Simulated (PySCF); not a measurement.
# Run report: C2H6OSSi2, geometry relaxation

The run: geometry relaxation of C2H6OSSi2. Method and program: PBE0-D3(BJ)/def2-SVP geometry optimisation, gas phase (PySCF 2.14.0).

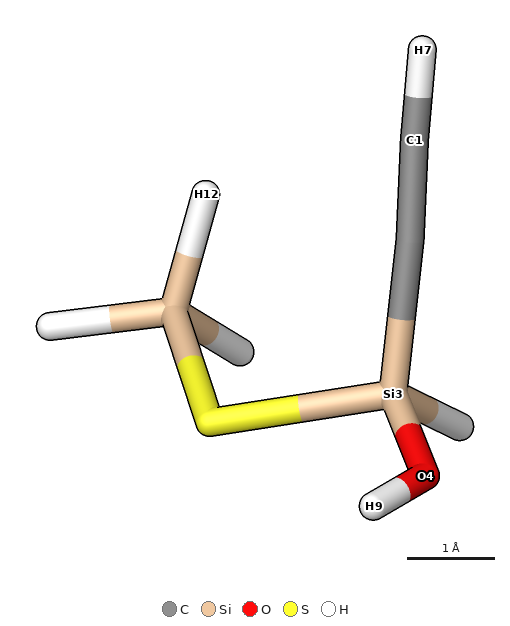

*The structure as given in the input (stick view, seen at a tilt; atoms are numbered from 1 in the order of the input).*

The input:
```
{"job": {"xc": "PBE0", "basis": "def2-SVP", "d3": "d3bj", "grid": 1, "shake": 0.01, "kind": "geom"}, "charge": 0, "multiplicity": 1}
C     -1.033860     2.416520    -0.166360
C     -1.147800     1.242030    -0.081060
Si    -1.195790    -0.603040     0.030770
O     -2.346540    -1.247140    -0.823540
S      0.675810    -1.338620    -0.825510
Si     2.182560    -0.454010     0.412770
H     -0.988330     3.488000    -0.250530
H     -1.323250    -1.054900     1.401710
H     -2.241420    -1.579900    -1.682980
H      3.414580    -0.889590    -0.215820
H      2.031210    -0.995060     1.773580
H      2.012510     0.987450     0.417950
```

The first line tells a small driver script what to run in PySCF; the rest is the geometry in Å.

Command:
```bash
OMP_NUM_THREADS=1 python <driver script> task.json out
```

The program's output:
```
step   0  E = -1131.26347798  max force = 0.083445
step   1  E = -1131.27443724  max force = 0.007765
step   2  E = -1131.27504052  max force = 0.002443
step   3  E = -1131.27533977  max force = 0.002851
step   4  E = -1131.27571190  max force = 0.003826
step   5  E = -1131.27636084  max force = 0.007319
step   6  E = -1131.27686970  max force = 0.004089
step   7  E = -1131.27719261  max force = 0.001983
step   8  E = -1131.27732437  max force = 0.001655
step   9  E = -1131.27737847  max force = 0.000537
step  10  E = -1131.27739091  max force = 0.000395
optimisation converged
```

Trajectory as extended XYZ (Å, eV, eV/Å), 9 of the 11 frames kept, from step=0 to step=10:
```
12
Properties=species:S:1:pos:R:3:forces:R:3 step=0 energy=-30783.24719
C    -1.0339    2.4165   -0.1664    0.1869   3.9817  -0.2881
C    -1.1478    1.2420   -0.0811   -0.3300  -4.2909   0.3966
Si   -1.1958   -0.6030    0.0308    2.8102   1.3450   0.6167
O    -2.3465   -1.2471   -0.8235   -2.4814  -0.5281   0.2149
S     0.6758   -1.3386   -0.8255   -0.4905  -0.0033  -0.0483
Si    2.1826   -0.4540    0.4128   -0.8766  -0.4931  -0.1016
H    -0.9883    3.4880   -0.2505    0.0856  -0.0219   0.0125
H    -1.3233   -1.0549    1.4017   -0.1129  -0.0156   0.7064
H    -2.2414   -1.5799   -1.6830    0.2048  -0.6032  -1.8062
H     3.4146   -0.8896   -0.2158    0.7661  -0.1263  -0.2037
H     2.0312   -0.9951    1.7736    0.1420  -0.0517   0.4347
H     2.0125    0.9875    0.4179    0.0959   0.8076   0.0660
12
Properties=species:S:1:pos:R:3:forces:R:3 step=1 energy=-30783.54541
C    -0.8327    2.5104   -0.3623    0.0390  -0.3993  -0.0278
C    -0.9748    1.3020   -0.2761   -0.0157   0.2648  -0.0272
Si   -1.1873   -0.5016   -0.0485   -0.2585  -0.3267  -0.2263
O    -2.4494   -1.1282   -0.9284    0.1383   0.0259  -0.0283
S     0.5846   -1.5393   -0.6776    0.0679   0.0898   0.0212
Si    2.0650   -0.6312    0.5979    0.1283   0.0447  -0.0437
H    -0.6780    3.5679   -0.4566   -0.0289   0.1338   0.0065
H    -1.4742   -0.7549    1.3833   -0.0554   0.0250   0.0077
H    -2.3281   -1.4412   -1.8356    0.0954   0.2238   0.3288
H     3.3774   -1.0554    0.0320   -0.0141  -0.0205   0.0182
H     1.9562   -1.1085    2.0078   -0.0535  -0.0207  -0.0035
H     1.9724    0.8591    0.5857   -0.0430  -0.0405  -0.0256
12
Properties=species:S:1:pos:R:3:forces:R:3 step=2 energy=-30783.56182
C    -0.8379    2.4944   -0.3626    0.0574   0.0029  -0.0468
C    -0.9785    1.2887   -0.2686    0.0001   0.0423   0.0226
Si   -1.1891   -0.5150   -0.0382   -0.0688  -0.1256  -0.0540
O    -2.4500   -1.1166   -0.9227    0.0022  -0.0401   0.0890
S     0.5919   -1.5366   -0.6773   -0.0076   0.0367  -0.0069
Si    2.0767   -0.6288    0.5905    0.0406   0.0257   0.0011
H    -0.6964    3.5571   -0.4598   -0.0317  -0.0153   0.0126
H    -1.4921   -0.7689    1.3909   -0.0105   0.0072  -0.0035
H    -2.3028   -1.3877   -1.8332    0.0498   0.0857  -0.0089
H     3.3898   -1.0759    0.0461   -0.0115  -0.0149   0.0082
H     1.9355   -1.0910    2.0031   -0.0163   0.0000  -0.0009
H     1.9839    0.8591    0.5536   -0.0036  -0.0045  -0.0123
12
Properties=species:S:1:pos:R:3:forces:R:3 step=4 energy=-30783.58009
C    -0.8172    2.4342   -0.3091   -0.0180   0.1450  -0.0206
C    -0.9728    1.2321   -0.2072   -0.0037  -0.1266   0.0676
Si   -1.2017   -0.5789   -0.0131    0.1936   0.1967   0.1538
O    -2.4491   -1.1296   -0.9349   -0.0990  -0.1563   0.0081
S     0.5977   -1.5549   -0.6673   -0.0151  -0.0627  -0.0140
Si    2.0814   -0.5829    0.5552   -0.0852   0.0024   0.0065
H    -0.6958    3.5001   -0.4015    0.0205  -0.0354   0.0016
H    -1.5337   -0.8728    1.4013   -0.0001  -0.0132  -0.0132
H    -2.2642   -1.2147   -1.8727   -0.0640   0.0139  -0.1924
H     3.3829   -1.1686    0.1325    0.0125  -0.0039  -0.0040
H     1.8369   -0.8761    1.9990    0.0126   0.0253   0.0045
H     2.0665    0.8909    0.3398    0.0459   0.0149   0.0022
12
Properties=species:S:1:pos:R:3:forces:R:3 step=5 energy=-30783.59775
C    -0.7617    2.3037   -0.1577   -0.1156   0.2065   0.0389
C    -0.9511    1.1055   -0.0688   -0.0307  -0.2319   0.0243
Si   -1.2126   -0.7151    0.0086    0.3764   0.2940   0.3633
O    -2.4257   -1.1762   -0.9999   -0.0916  -0.0475  -0.1760
S     0.6221   -1.6262   -0.6333   -0.0069  -0.1251  -0.0221
Si    2.0752   -0.4718    0.4659   -0.2317  -0.0488   0.0266
H    -0.6523    3.3733   -0.2189    0.0880  -0.0448  -0.0129
H    -1.6202   -1.1080    1.3764    0.0350  -0.0350   0.0061
H    -2.2624   -0.8740   -1.8980   -0.1900  -0.0549  -0.2400
H     3.3128   -1.2968    0.4328    0.0582   0.0263   0.0000
H     1.6107   -0.2950    1.8747    0.0423   0.0308  -0.0014
H     2.2963    0.8594   -0.1602    0.0666   0.0304  -0.0069
12
Properties=species:S:1:pos:R:3:forces:R:3 step=6 energy=-30783.61160
C    -0.7543    2.3099   -0.1559   -0.0868   0.1145   0.0348
C    -0.9461    1.1109   -0.0738   -0.0113  -0.1224   0.0172
Si   -1.2066   -0.7074    0.0049    0.2103   0.2016   0.1964
O    -2.4285   -1.1738   -0.9976   -0.0283  -0.0343  -0.1046
S     0.6203   -1.6333   -0.6363    0.0116  -0.0941  -0.0124
Si    2.0627   -0.4733    0.4696   -0.1382  -0.0124  -0.0005
H    -0.6261    3.3771   -0.2151    0.0613  -0.0288  -0.0089
H    -1.6009   -1.0975    1.3780    0.0079  -0.0287  -0.0122
H    -2.2859   -0.9159   -1.9138   -0.1244  -0.0397  -0.1123
H     3.3180   -1.2721    0.4200    0.0307   0.0122   0.0007
H     1.6127   -0.3141    1.8848    0.0173   0.0210   0.0012
H     2.2657    0.8685   -0.1430    0.0499   0.0110   0.0006
12
Properties=species:S:1:pos:R:3:forces:R:3 step=8 energy=-30783.62397
C    -0.7470    2.3062   -0.1077    0.0017  -0.0386   0.0202
C    -0.9431    1.1053   -0.0571    0.0319   0.0131  -0.0223
Si   -1.1921   -0.7125   -0.0106   -0.0851  -0.0401  -0.0539
O    -2.4212   -1.1848   -1.0131    0.0554   0.0129   0.0367
S     0.6317   -1.6627   -0.6329   -0.0007   0.0343   0.0088
Si    2.0445   -0.4534    0.4572    0.0301   0.0098  -0.0226
H    -0.5739    3.3673   -0.1471   -0.0049   0.0121   0.0005
H    -1.5886   -1.1276    1.3540   -0.0053   0.0005   0.0014
H    -2.3455   -0.9532   -1.9444    0.0154   0.0046   0.0258
H     3.3042   -1.2497    0.4944   -0.0122  -0.0078   0.0034
H     1.5636   -0.2062    1.8487   -0.0207   0.0041   0.0003
H     2.2984    0.8502   -0.2197   -0.0057  -0.0048   0.0016
12
Properties=species:S:1:pos:R:3:forces:R:3 step=9 energy=-30783.62544
C    -0.7356    2.2897   -0.0917   -0.0081   0.0002   0.0223
C    -0.9375    1.0898   -0.0445    0.0107  -0.0010  -0.0208
Si   -1.1947   -0.7272   -0.0078   -0.0276  -0.0094  -0.0085
O    -2.4172   -1.1894   -1.0206    0.0252   0.0143   0.0132
S     0.6334   -1.6680   -0.6280    0.0043   0.0055  -0.0026
Si    2.0411   -0.4394    0.4466    0.0006   0.0024  -0.0057
H    -0.5631    3.3513   -0.1266    0.0033  -0.0016  -0.0013
H    -1.5994   -1.1497    1.3523   -0.0032  -0.0027  -0.0035
H    -2.3390   -0.9238   -1.9425   -0.0004  -0.0086   0.0036
H     3.2906   -1.2480    0.5286   -0.0012   0.0001   0.0031
H     1.5363   -0.1472    1.8211   -0.0047   0.0023  -0.0006
H     2.3162    0.8409   -0.2651    0.0012  -0.0014   0.0007
12
Properties=species:S:1:pos:R:3:forces:R:3 step=10 energy=-30783.62578
C    -0.7290    2.2818   -0.0776   -0.0032  -0.0010   0.0182
C    -0.9345    1.0822   -0.0383    0.0009   0.0028  -0.0203
Si   -1.1951   -0.7344   -0.0092   -0.0148  -0.0105  -0.0021
O    -2.4142   -1.1933   -1.0267    0.0093   0.0139   0.0083
S     0.6355   -1.6727   -0.6254    0.0027   0.0034  -0.0040
Si    2.0370   -0.4298    0.4407    0.0021   0.0020   0.0016
H    -0.5514    3.3427   -0.1063    0.0005   0.0002  -0.0008
H    -1.6052   -1.1615    1.3477   -0.0021  -0.0019  -0.0019
H    -2.3379   -0.9208   -1.9466    0.0039  -0.0083  -0.0005
H     3.2822   -1.2415    0.5525    0.0003   0.0012   0.0018
H     1.5177   -0.1092    1.8034    0.0004  -0.0013  -0.0006
H     2.3259    0.8353   -0.2924   -0.0001  -0.0006   0.0003
```

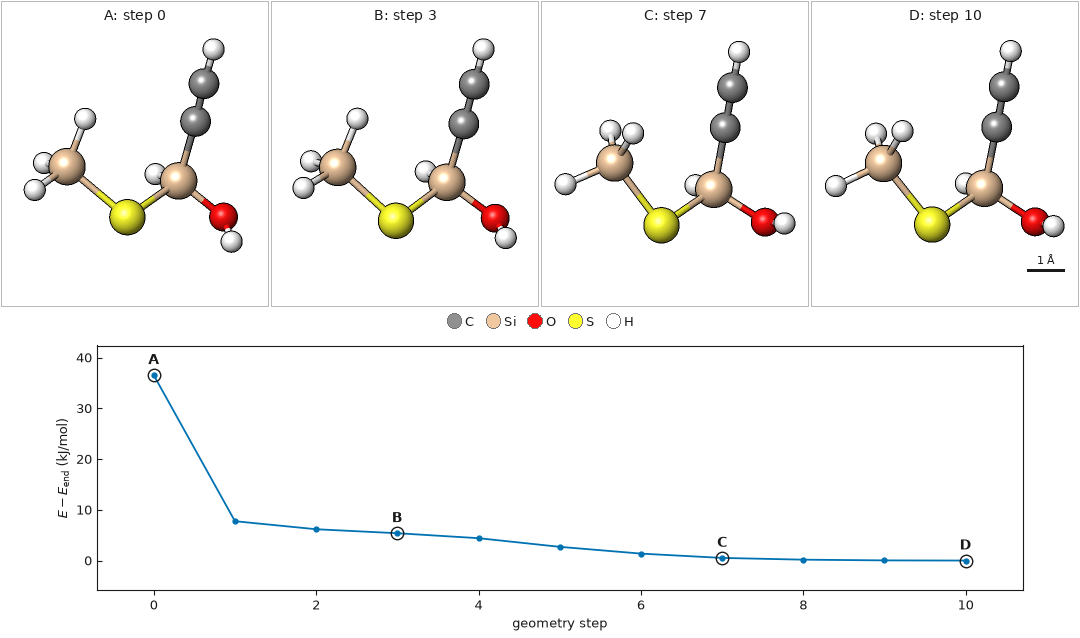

*Frames of the relaxation (ball-and-stick view, seen at a tilt) above the curves, on which the letters mark them (steps are counted from 0).*

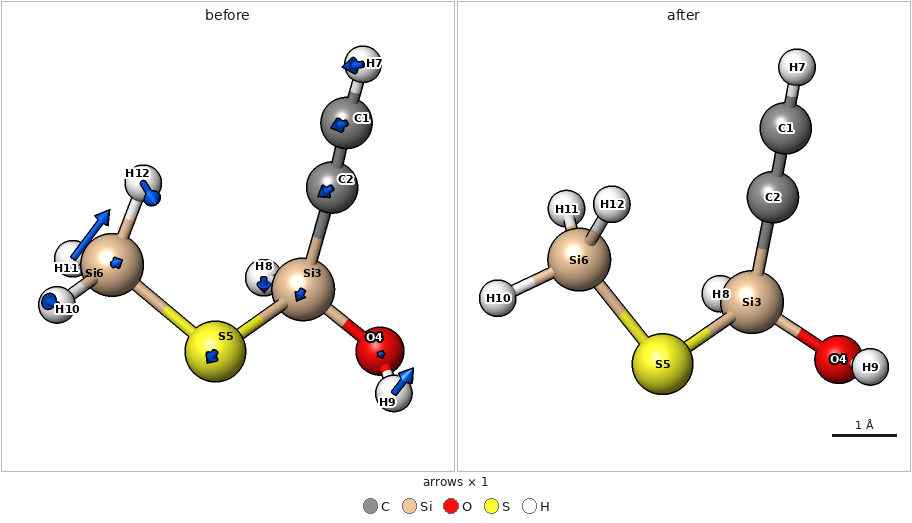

*Before (left) and after (right) the relaxation, at one scale (ball-and-stick view, seen at a tilt). The blue arrows give the displacements, at true length.*

The largest move after the best rigid fit is that of H11, 1.01 Å. Largest moves by element: H 1.01 Å, C 0.33 Å, S 0.29 Å, Si 0.24 Å, O 0.14 Å. Distances before and after: Si3–O4 1.571 → 1.653 Å, Si6–H10 1.450 → 1.491 Å, Si3–S5 2.186 → 2.147 Å, O4–H9 0.928 → 0.962 Å. Among the angles that change: Si3–O4–H9 124.6° → 116.8°, Si3–S5–Si6 103.7° → 99.2°, H10–Si6–H12 113.5° → 109.7°. After 10 geometry steps the energy has fallen by 36.5 kJ/mol. The largest force component goes from 4.3 to 0.02 eV/Å. (Atoms are counted from 1 in the order of the input.)

Key numbers:

```tsv
quantity	value
outcome	converged
total energy	−1131.277391 hartree
dipole moment	2.37 D
point group	C1
hardware	1 CPU thread, shared host
wall time	79 s
peak memory	0.53 GiB
```

Hardware used: one thread of Arm Neoverse V2. The machine was shared with other jobs.
